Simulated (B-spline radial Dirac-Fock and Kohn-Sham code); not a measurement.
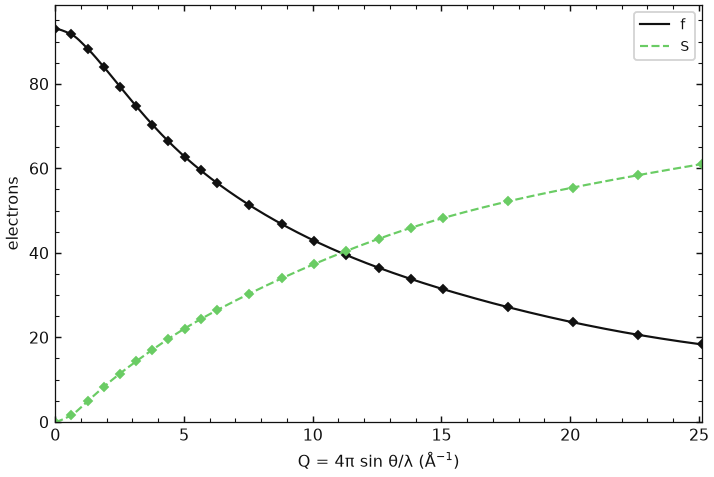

The X-ray form factor f and the incoherent scattering function S against Q. Level of theory: the spherical Dirac–Fock density (average of configuration), S by Waller and Hartree; calculated with a radial B-spline solver.

### The nuclear charge is 94. What is the species?

Pu⁺: f(0) = 93 electrons, so the charge is 94 − 93 = +1.

### What is f at Q = 12.6 Å⁻¹?

36.5 electrons.

### Where has f fallen to half its forward value?

Near Q = 8.89 Å⁻¹.
